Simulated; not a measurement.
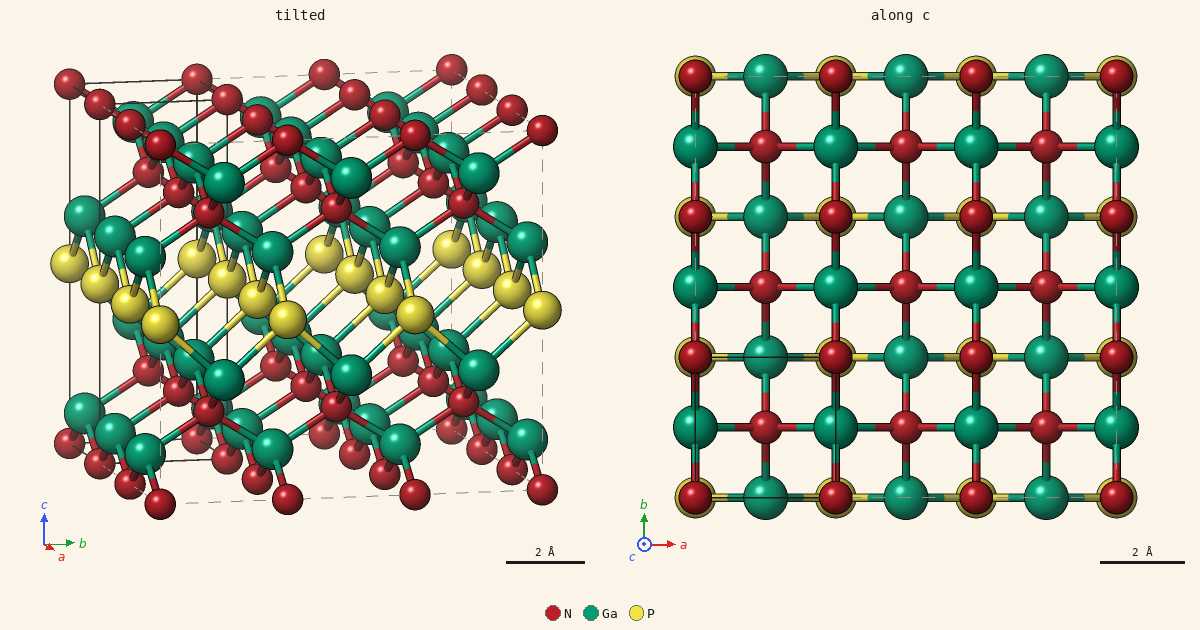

Ball-and-stick drawing of the structure, looking slightly off an axis and along the c axis. The conventional unit cell (solid box) is repeated to 3×3×1 cells.

Ga₄PN₃, space group P-4m2 (No. 115), a = 3.37 Å, b = 3.37 Å, c = 9.36 Å, α = 90.00°, β = 90.00°, γ = 90.00°.

Results below were computed with difference of finished runs, DFT, HSE06, plane waves, PAW; the settings were plane waves up to 420 eV.

### What does the calculation say: metal or gapped?

A semiconductor at this level, with a gap of 0.36 eV.

The structure was taken from a structure type filled with these elements by a generator (whether the compound takes this form wasn't checked). Earlier steps of the study may have refined or changed the cell and positions. It was run through an electronic-structure code as a DFT input.
